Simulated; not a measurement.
# C₂H₄LiSe+: an energy map over two coordinates

Aim: map the energy of C₂H₄LiSe, SMILES [Li][CH+][Se]C, charge +1 over two coordinates, and find its wells, ridges and stiffness.

Program: an electronic-structure code. Level of theory: RKS PBE0-D4/def2-TZVP. These are calculated values, not measurements.

## 1. The system as given

SMILES `[Li][CH+][Se]C`, 8 atoms, charge 1, spin multiplicity 1.

Atoms are counted from 1 here; the program's logs count them from 0.

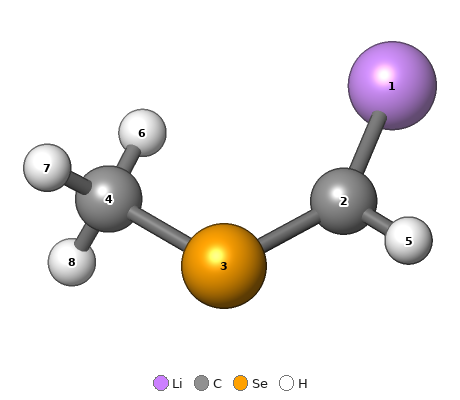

As it starts; lithium purple, carbon grey, selenium orange, hydrogen white; atoms are numbered from 1 in the order of the file.

Coordinates:

```xyz
8
C2H4LiSe
Li   -0.3262    2.4015    1.2787
C     0.8891    1.3324    0.0230
Se    0.9773   -0.2625   -0.7517
C    -0.6250   -1.1960   -0.1293
H     1.8114    1.8500   -0.3448
H    -1.1545   -0.5709    0.6121
H    -0.3052   -2.1559    0.3206
H    -1.2669   -1.3987   -1.0086
```

This geometry comes from a loose relaxation at PBE in a small basis, which is not shown.

## 2. Geometry optimisation

input.yaml

```yaml
crystal:
  periodic: [false, false, false]
  atoms:
    - { symbol: Li, position_ang: [-0.326189, 2.40154, 1.278654] }
    - { symbol: C, position_ang: [0.889118, 1.332449, 0.023008] }
    - { symbol: Se, position_ang: [0.977341, -0.262458, -0.751722] }
    - { symbol: C, position_ang: [-0.625016, -1.196013, -0.12925] }
    - { symbol: H, position_ang: [1.811362, 1.850042, -0.34483] }
    - { symbol: H, position_ang: [-1.154522, -0.570936, 0.612128] }
    - { symbol: H, position_ang: [-0.30516, -2.155867, 0.320588] }
    - { symbol: H, position_ang: [-1.266933, -1.398746, -1.008576] }
total_charge: 1
basis:
  gaussian: { orbitals: def2-TZVP }
hamiltonian:
  xc: pbe0
  dispersion: d4
output:
  forces: true
relax:
  f_tol: 0.003
  max_steps: 120
```

The run is started by

```
> dft run input.yaml --threads 1 --pin off --max-ram 2560MiB --backend cpu --events-out ev --progress --plain --runs-dir out
```

Standard output, cut to the lines that bear on the results:

```text
Warning: RAYON_NUM_THREADS=1 ignored (pool sized by the plan → 1); use --threads N
[...]
Functional definition: PBE0
[...]
1077 factors; their error is unknown
[...]
mean field -67675.95119545 eV, -2487.0453340255 hartree, gradient 2.7e-5 eV, S^2 0.000000; 0 other end points of the search recorded, 0 dependent functions left out
[...]
reference -67675.95122585 eV, -2487.0453351427 hartree; 26, 26 occupied and 122, 122 virtual orbitals, 1077 factors
relax step   1: F+E_penalty+E_count = -67676.06535603 eV  Δ(F+E_penalty+E_count) = +0.000e0 eV  max|allowed force component| = 5.142e-1 eV/Å  Δτ_max = 0.0000 Å  (30 SCF iters, accepted)
[...]
relax step   3: F+E_penalty+E_count = -67676.09576443 eV  Δ(F+E_penalty+E_count) = -2.252e-3 eV  max|allowed force component| = 6.723e-2 eV/Å  Δτ_max = 0.0129 Å  (34 SCF iters, accepted)
[...]
relax step   5: F+E_penalty+E_count = -67676.09666867 eV  Δ(F+E_penalty+E_count) = -9.042e-4 eV  max|allowed force component| = 2.323e-2 eV/Å  Δτ_max = 0.0122 Å  (33 SCF iters, accepted)
[...]
relax step   7: F+E_penalty+E_count = -67676.09671827 eV  Δ(F+E_penalty+E_count) = -2.275e-5 eV  max|allowed force component| = 6.385e-3 eV/Å  Δτ_max = 0.0013 Å  (34 SCF iters, accepted)
[...]
relax step   8: F+E_penalty+E_count = -67676.09672168 eV  Δ(F+E_penalty+E_count) = -3.412e-6 eV  max|allowed force component| = 3.771e-3 eV/Å  Δτ_max = 0.0005 Å  (35 SCF iters, accepted)
[...]
relax step   9: F+E_penalty+E_count = -67676.09672311 eV  Δ(F+E_penalty+E_count) = -1.426e-6 eV  max|allowed force component| = 1.917e-3 eV/Å  Δτ_max = 0.0004 Å  (35 SCF iters, accepted)
1077 factors; their error is unknown
[...]
mean field -67675.98200889 eV, -2487.0464663985 hartree, gradient 9.0e-6 eV, S^2 0.000000; 1 other end points of the search recorded, 0 dependent functions left out
[...]
reference -67675.98203938 eV, -2487.0464675189 hartree; 26, 26 occupied and 122, 122 virtual orbitals, 1077 factors
Total energy: -67676.09675360 eV, -2487.0506831888 hartree
Atom 0 at    -0.324795     2.376886     1.273618 Å, force     0.000127    -0.000325     0.000673 eV/Å
Atom 1 at     0.883351     1.314219     0.017496 Å, force    -0.001439     0.000969     0.000433 eV/Å
Atom 2 at     0.967293    -0.263800    -0.745932 Å, force     0.000299    -0.000618    -0.001046 eV/Å
Atom 3 at    -0.618578    -1.184577    -0.129493 Å, force    -0.001502     0.000158     0.001917 eV/Å
Atom 4 at     1.786818     1.832060    -0.339218 Å, force     0.001226     0.000117    -0.000388 eV/Å
Atom 5 at    -1.137618    -0.562650     0.596124 Å, force     0.000671    -0.000568    -0.001778 eV/Å
Atom 6 at    -0.305636    -2.125993     0.321303 Å, force    -0.000310     0.000599     0.000014 eV/Å
Atom 7 at    -1.250834    -1.386134    -0.993897 Å, force     0.000928    -0.000332     0.000176 eV/Å
Dipole moment:    -0.809341     1.292862     1.099696 e Å
```

Run time: 1.9 min. Hardware: 1 thread of Arm Neoverse N1, shared host; peak memory 0.3 GiB.

The steps of the relaxation: (the energy doesn't fall at every step)

```csv
step,energy from step 1 (eV),largest force component (eV/Å)
1,0.0000,0.5142
2,-0.0282,0.1922
3,-0.0304,0.0672
4,-0.0281,0.1044
5,-0.0313,0.0232
6,-0.0313,0.0146
7,-0.0314,0.0064
8,-0.0314,0.0038
9,-0.0314,0.0019
```

Distances of close pairs at the start and the end, largest changes first:

```csv
bond,before (Å),after (Å),change (Å)
Se3–C4,1.956,1.935,-0.022
C2–Se3,1.775,1.755,-0.020
C2–H5,1.120,1.101,-0.019
C4–H8,1.107,1.090,-0.018
C4–H7,1.107,1.090,-0.018
C4–H6,1.105,1.088,-0.017
Li1–C2,2.049,2.041,-0.007
```

## 3. Plan of the scan

First coordinate, angle C2–Se3–C4 (carried through 180): 9 values from 86.5 to 273.5 °. Second coordinate, change of the bonds Se3–C2, Se3–C4, all alike: 9 values from −0.203 to 0.314 Å.

Nothing else is relaxed (all other coordinates rigid). Energies count from the relaxed molecule at the same level. Points are written as (first, second).

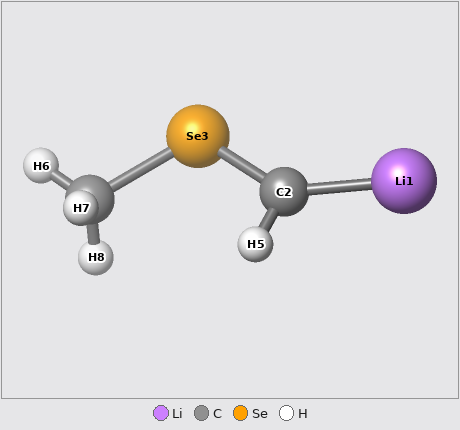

The geometry at (250.1°, 0.184 Å).

Of the runs on the grid, 3 are shown in the steps below; the others differ only in the two coordinates.

## 4. The run at (250.1°, 0.184 Å)

input.yaml

```yaml
crystal:
  periodic: [false, false, false]
  atoms:
    - { symbol: Li, position_ang: [3.391989, 2.564539, -1.056279] }
    - { symbol: C, position_ang: [2.531045, 0.731815, -1.314385] }
    - { symbol: Se, position_ang: [0.967293, -0.2638, -0.745932] }
    - { symbol: C, position_ang: [0.982556, -2.192607, -1.622337] }
    - { symbol: H, position_ang: [3.065481, 0.034327, -1.977367] }
    - { symbol: H, position_ang: [0.149226, -2.772513, -1.232483] }
    - { symbol: H, position_ang: [1.9325, -2.665679, -1.374901] }
    - { symbol: H, position_ang: [0.904118, -2.074403, -2.70282] }
total_charge: 1
basis:
  gaussian: { orbitals: def2-TZVP }
hamiltonian:
  xc: pbe0
  dispersion: d4
output:
  forces: true
```

The run is started by

```
> dft run input.yaml --threads 1 --pin off --max-ram 2560MiB --backend cpu --events-out ev --progress --plain --runs-dir out
```

Standard output, cut to the lines that bear on the results:

```text
Warning: RAYON_NUM_THREADS=1 ignored (pool sized by the plan → 1); use --threads N
[...]
[... 1 set-up line as earlier in the session ...]
[...]
1077 factors; their error is unknown
[...]
mean field -67675.34573502 eV, -2487.0230837651 hartree, gradient 2.7e-5 eV, S^2 0.000000; 0 other end points of the search recorded, 0 dependent functions left out
[...]
reference -67675.34576521 eV, -2487.0230848746 hartree; 26, 26 occupied and 122, 122 virtual orbitals, 1077 factors
Total energy: -67675.45378425 eV, -2487.0270545011 hartree
Atom 0 at     3.391989     2.564539    -1.056279 Å, force    -0.144665     0.053375     0.119805 eV/Å
Atom 1 at     2.531045     0.731815    -1.314385 Å, force    -2.725714    -2.321255     0.715281 eV/Å
Atom 2 at     0.967293    -0.263800    -0.745932 Å, force     2.467872     0.344392    -1.441674 eV/Å
Atom 3 at     0.982556    -2.192607    -1.622337 Å, force     0.604494     1.243166     0.149880 eV/Å
Atom 4 at     3.065481     0.034327    -1.977367 Å, force     0.043916    -0.044791    -0.040436 eV/Å
Atom 5 at     0.149226    -2.772513    -1.232483 Å, force    -0.126690     0.355505     0.248136 eV/Å
Atom 6 at     1.932500    -2.665679    -1.374901 Å, force    -0.025882     0.158334     0.158793 eV/Å
Atom 7 at     0.904118    -2.074403    -2.702820 Å, force    -0.093332     0.211273     0.090215 eV/Å
Dipole moment:     1.320400     1.424973    -0.222495 e Å
```

Wall time 10 s (1 thread of Arm Neoverse N1, shared host); peak memory 0.29 GiB.

That is 15 kcal/mol from the zero.

## 5. Point (109.9°, −0.009 Å)

input.yaml

```yaml
crystal:
  periodic: [false, false, false]
  atoms:
    - { symbol: Li, position_ang: [-0.191777, 2.462266, 1.225573] }
    - { symbol: C, position_ang: [0.954715, 1.325757, -0.023675] }
    - { symbol: Se, position_ang: [0.967293, -0.2638, -0.745932] }
    - { symbol: C, position_ang: [-0.585684, -1.252554, -0.181397] }
    - { symbol: H, position_ang: [1.870428, 1.800942, -0.407505] }
    - { symbol: H, position_ang: [-1.139232, -0.668066, 0.549816] }
    - { symbol: H, position_ang: [-0.245221, -2.192506, 0.252181] }
    - { symbol: H, position_ang: [-1.195898, -1.456144, -1.061032] }
total_charge: 1
basis:
  gaussian: { orbitals: def2-TZVP }
hamiltonian:
  xc: pbe0
  dispersion: d4
output:
  forces: true
```

The run is started by

```
> dft run input.yaml --threads 1 --pin off --max-ram 2560MiB --backend cpu --events-out ev --progress --plain --runs-dir out
```

Standard output, cut to the lines that bear on the results:

```text
Warning: RAYON_NUM_THREADS=1 ignored (pool sized by the plan → 1); use --threads N
[...]
[... 1 set-up line as earlier in the session ...]
[...]
1077 factors; their error is unknown
[...]
mean field -67675.95014657 eV, -2487.0452954798 hartree, gradient 2.9e-5 eV, S^2 0.000000; 0 other end points of the search recorded, 0 dependent functions left out
[...]
reference -67675.95017777 eV, -2487.0452966265 hartree; 26, 26 occupied and 122, 122 virtual orbitals, 1077 factors
Total energy: -67676.06340295 eV, -2487.0494575751 hartree
Atom 0 at    -0.191777     2.462266     1.225573 Å, force    -0.002781    -0.007267     0.000158 eV/Å
Atom 1 at     0.954715     1.325757    -0.023675 Å, force    -0.346878     0.133708     0.283715 eV/Å
Atom 2 at     0.967293    -0.263800    -0.745932 Å, force     0.574308    -0.331009    -0.524267 eV/Å
Atom 3 at    -0.585684    -1.252554    -0.181397 Å, force    -0.199684     0.279505     0.259682 eV/Å
Atom 4 at     1.870428     1.800942    -0.407505 Å, force    -0.014326    -0.078996    -0.024818 eV/Å
Atom 5 at    -1.139232    -0.668066     0.549816 Å, force    -0.088276    -0.051099     0.028859 eV/Å
Atom 6 at    -0.245221    -2.192506     0.252181 Å, force     0.054842     0.023114    -0.000684 eV/Å
Atom 7 at    -1.195898    -1.456144    -1.061032 Å, force     0.022794     0.032045    -0.022645 eV/Å
Dipole moment:    -0.763197     1.331959     1.087643 e Å
```

It took 11 s on 1 thread of Arm Neoverse N1, shared host; peak memory 0.29 GiB.

That is 0.8 kcal/mol from the zero.

## 6. Point (250.1°, 0.314 Å)

input.yaml

```yaml
crystal:
  periodic: [false, false, false]
  atoms:
    - { symbol: Li, position_ang: [3.49683, 2.63129, -1.094391] }
    - { symbol: C, position_ang: [2.635887, 0.798566, -1.352496] }
    - { symbol: Se, position_ang: [0.967293, -0.2638, -0.745932] }
    - { symbol: C, position_ang: [0.983492, -2.31096, -1.676113] }
    - { symbol: H, position_ang: [3.170323, 0.101078, -2.015479] }
    - { symbol: H, position_ang: [0.150163, -2.890865, -1.28626] }
    - { symbol: H, position_ang: [1.933436, -2.784032, -1.428677] }
    - { symbol: H, position_ang: [0.905055, -2.192755, -2.756596] }
total_charge: 1
basis:
  gaussian: { orbitals: def2-TZVP }
hamiltonian:
  xc: pbe0
  dispersion: d4
output:
  forces: true
```

The run is started by

```
> dft run input.yaml --threads 1 --pin off --max-ram 2560MiB --backend cpu --events-out ev --progress --plain --runs-dir out
```

Standard output, cut to the lines that bear on the results:

```text
Warning: RAYON_NUM_THREADS=1 ignored (pool sized by the plan → 1); use --threads N
[...]
[... 1 set-up line as earlier in the session ...]
[...]
1077 factors; their error is unknown
[...]
mean field -67674.47903678 eV, -2486.9912331922 hartree, gradient 2.8e-5 eV, S^2 0.000000; 0 other end points of the search recorded, 0 dependent functions left out
[...]
reference -67674.47906760 eV, -2486.9912343247 hartree; 26, 26 occupied and 122, 122 virtual orbitals, 1077 factors
Total energy: -67674.58386807 eV, -2486.9950856710 hartree
Atom 0 at     3.496830     2.631290    -1.094391 Å, force    -0.158846     0.094960     0.147728 eV/Å
Atom 1 at     2.635887     0.798566    -1.352496 Å, force    -3.388659    -2.625966     1.010948 eV/Å
Atom 2 at     0.967293    -0.263800    -0.745932 Å, force     3.316828     0.181248    -2.067508 eV/Å
Atom 3 at     0.983492    -2.310960    -1.676113 Å, force     0.599359     1.388128     0.213916 eV/Å
Atom 4 at     3.170323     0.101078    -2.015479 Å, force    -0.102932    -0.204759    -0.018563 eV/Å
Atom 5 at     0.150163    -2.890865    -1.286260 Å, force    -0.166975     0.484469     0.339327 eV/Å
Atom 6 at     1.933436    -2.784032    -1.428677 Å, force    -0.002174     0.305772     0.240512 eV/Å
Atom 7 at     0.905055    -2.192755    -2.756596 Å, force    -0.096601     0.376148     0.133640 eV/Å
Dipole moment:     1.410694     1.470833    -0.260456 e Å
```

Wall time 10 s (1 thread of Arm Neoverse N1, shared host); peak memory 0.29 GiB.

That is 35 kcal/mol from the zero.

## 7. All points together

81 points were computed. Energies in kcal/mol, from the relaxed molecule at the same level:

```
change of the bonds Se3–C2, Se3–C4, all alike (Å) ↓, angle C2–Se3–C4 (carried through 180) (°) →  86.5  109.9  133.2  156.6  180.0  203.4  226.8  250.1  273.5
                                                                                           0.314    38     36     51     75     94     70     47     35     37
                                                                                           0.249    28     26     41     67     86     62     37     24     28
                                                                                           0.184    20     16     32     59     79     54     28     15     20
                                                                                           0.120    14      8     24     54     73     49     21      7     14
                                                                                           0.055    11      3     20     51     71     46     17      2     12
                                                                                          −0.009    12      1     18     51     72     47     16      1     14
                                                                                          −0.074    19      4     21     56     78     52     20      5     22
                                                                                          −0.138    34     14     31     67     90     64     31     15     38
                                                                                          −0.203    59     33     50     88    112     86     51     36     65
```

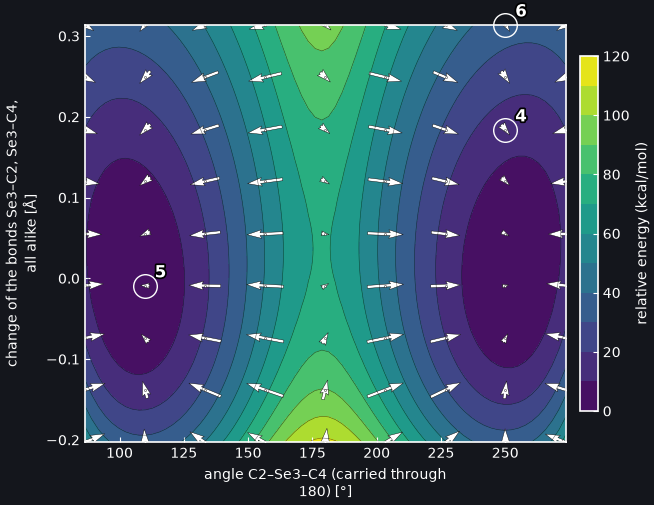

The map; numbers mark the steps of this session that print a point's run. Drawn: filled contours, dots at the grid points, arrows along the force (downhill), longer where it is stronger.

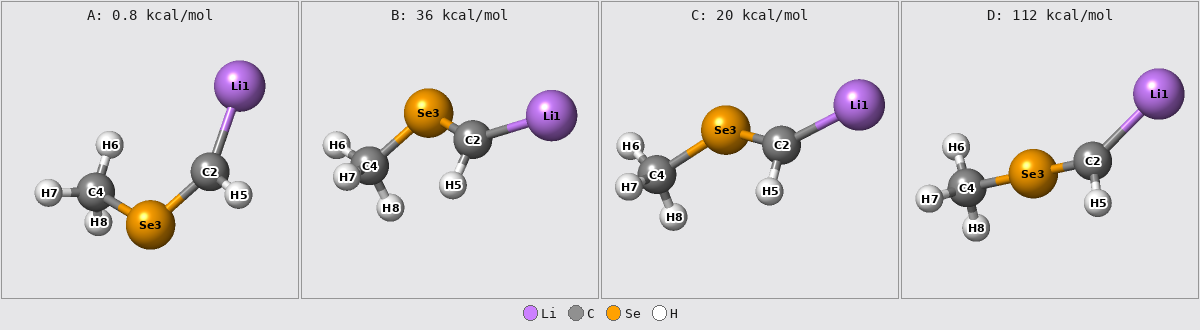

Structures on the grid, at one scale: A at (109.9°, −0.009 Å); B at (250.1°, −0.203 Å); C at (226.8°, −0.074 Å); D at (180.0°, −0.203 Å).

The largest force on an atom (eV/Å) at each point:

```csv
"change of the bonds Se3–C2, Se3–C4, all alike (Å) ↓, angle C2–Se3–C4 (carried through 180) (°) →",86.5,109.9,133.2,156.6,180.0,203.4,226.8,250.1,273.5
0.314,6.1,4.1,3.8,3.4,3.2,4.7,4.7,4.4,5.9
0.249,5.7,3.8,3.6,3.4,2.9,4.5,4.5,4.1,5.5
0.184,5.1,3.4,3.2,3.7,2.3,4.2,4.1,3.7,4.9
0.120,4.2,2.6,2.7,4.0,1.5,4.2,3.5,2.9,3.9
0.055,2.9,1.5,2.6,4.6,1.1,4.8,2.8,1.8,2.5
−0.009,2.3,0.8,3.7,5.4,1.8,5.7,3.9,1.2,2.0
−0.074,4.5,3.1,5.5,6.6,4.1,7.0,5.9,3.6,4.4
−0.138,8.0,6.3,8.0,8.4,7.3,8.9,8.5,6.9,7.9
−0.203,12.9,10.6,11.6,11.7,11.8,11.7,12.2,11.4,12.9
```

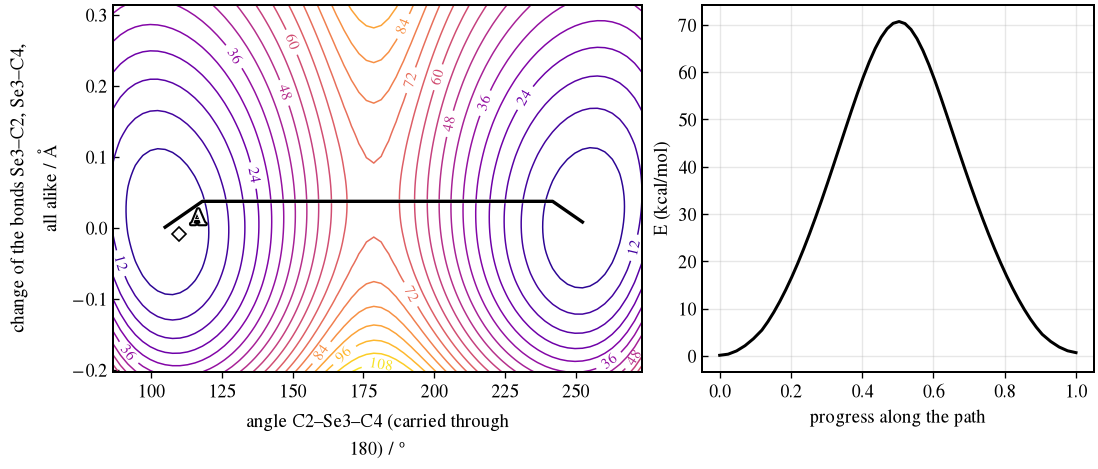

The easiest path on the interpolated surface, from A. Drawn: contour lines labelled in kcal/mol, a line along the lowest path, the energy along the path at the right.

## 8. Summary of results

```
                       quantity                                                                             value
                   lowest point                                                  (109.9°, −0.009 Å), 0.8 kcal/mol
         highest computed point                                 (180.0°, −0.203 Å), 111 kcal/mol above the lowest
largest force on an atom (eV/Å)  0.8 at (109.9°, −0.009 Å) to 12.9 at (273.5°, −0.203 Å); 0.8 at the lowest point
        time for the whole task                                                   16 min on 1 thread, shared host
```

**Reading.** The lowest computed point is at (109.9°, −0.009 Å), 0.8 kcal/mol from the relaxed molecule at the same level. The grid is coarse, so the lowest point of the scanned range may lie between grid points; coordinates that were held can hide deeper minima. There is a further well near (250.1°, −0.009 Å) (0.26 kcal/mol above the lowest at that grid point). The highest computed point, (180.0°, −0.203 Å), lies 111 kcal/mol above the lowest. On the interpolated surface the easiest way out of the lowest well to the well at (250.1°, −0.009 Å) passes a barrier of about 71 kcal/mol. Round the minimum the valley is somewhat tilted: raising the first coordinate shifts the best value of the second coordinate downwards (coupling k₁₂/√(k₁₁k₂₂) about 0.2).
